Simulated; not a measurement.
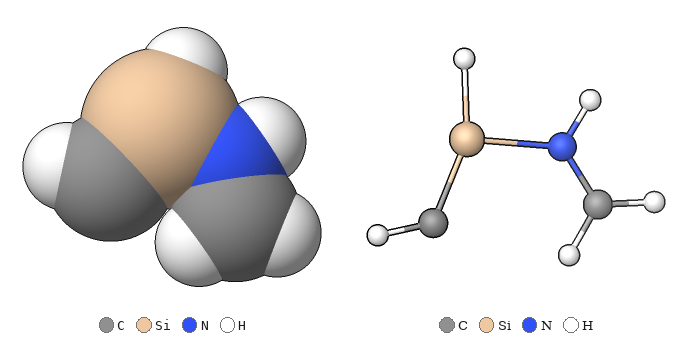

Both panels show the same species.

Computed geometry: PBE0-D4/def2-TZVP optimisation. No frequency run is at hand to confirm it as a minimum.

Which formula does it have?

C₂H₅NSi, 9 atoms: 2 carbon, 5 hydrogen, 1 nitrogen and 1 silicon.

How many bonds of each kind are drawn?

3 C–H, 1 C–Si, 1 N–Si, 1 C–N, 1 Si–H, 1 N–H. Sticks follow a distance rule.

The parts below concern this one geometry. Atoms keep their numbers from picture to picture.

**Symmetry**

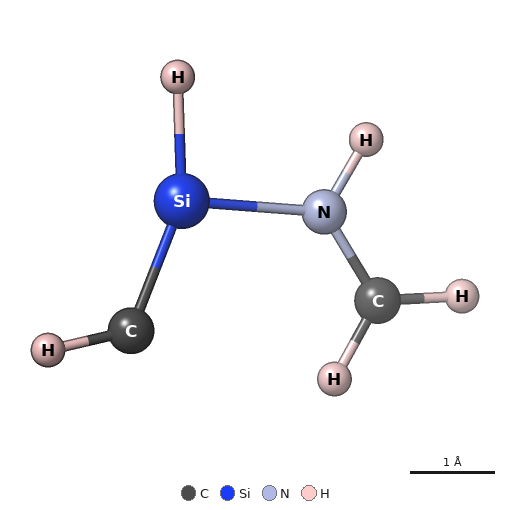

Distant atoms are faded towards the background colour. No frequency run is at hand to confirm it as a minimum. Masses are those of the most abundant isotopes; constants are for the rigid equilibrium geometry.

Classify the rotor and give the rotational constants (cm⁻¹).

An asymmetric top (Cs): A = 0.437, B = 0.150, C = 0.112 cm⁻¹. Ray's parameter κ is −0.76, nearer the prolate limit.

**Electronic properties**

No frequency run is at hand to confirm it as a minimum. Method: RKS PBE0-D4/def2-TZVPP.

Estimate the dispersion correction.

−15.0 kJ/mol.

Give the HOMO–LUMO gap at this level.

2.68 eV.

What is the HOMO energy (Kohn–Sham orbital)?

−5.26 eV.

**Dipole moment**

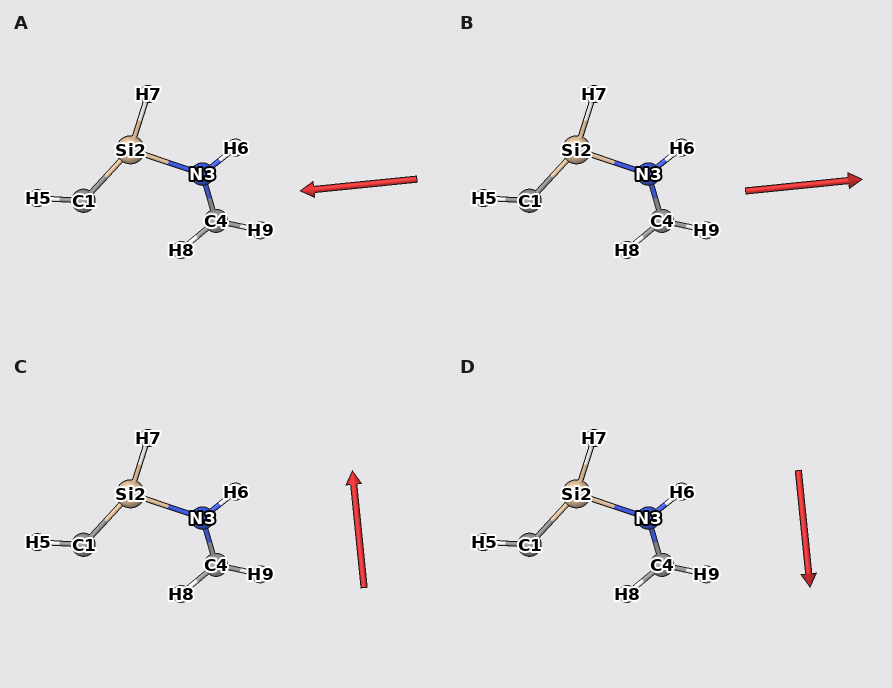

The same molecule four times, each with an arrow. No frequency run is at hand to confirm it as a minimum. Level of theory: RKS PBE0-D4/def2-TZVP.

Which arrow points along the dipole moment, from the negative to the positive end?

B. The dipole moment is 5.96 D; it points from the side of H5 to the side of H9 (the outermost atoms at the two ends).

**Charges**

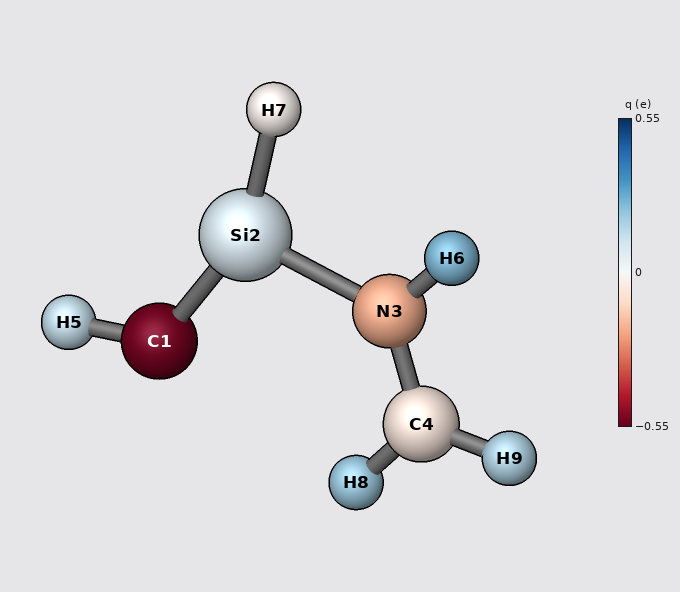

Atoms are coloured by their Mulliken charges. No frequency run is at hand to confirm it as a minimum. Method: RKS PBE0-D4/def2-TZVP.

Which atom carries the highest charge (most positive or least negative)?

H6 (0.24 e).

And the lowest?

C1 (−0.53 e).

List the Mulliken charges.

```json
{"atom": "C1", "value (e)": "−0.53"}
{"atom": "Si2", "value (e)": "0.08"}
{"atom": "N3", "value (e)": "−0.20"}
{"atom": "C4", "value (e)": "−0.06"}
{"atom": "H5", "value (e)": "0.13"}
{"atom": "H6", "value (e)": "0.24"}
{"atom": "H7", "value (e)": "−0.02"}
{"atom": "H8", "value (e)": "0.19"}
{"atom": "H9", "value (e)": "0.16"}
```

Mulliken values depend strongly on the basis set and can even reverse the polarity of a bond.

Wall times with 9 atoms in the input: PBE0-D4/def2-TZVPP, 3.1 s; PBE0-D4/def2-TZVP, 28 s. They ran on 2 threads of Arm Neoverse V2. Launch command: `dft run in.yaml --threads 2 --pin off --events-out ev --progress --plain --max-ram 4352MiB`. This isn't a like-for-like benchmark. The hosts were shared with other jobs. The program was a development build.
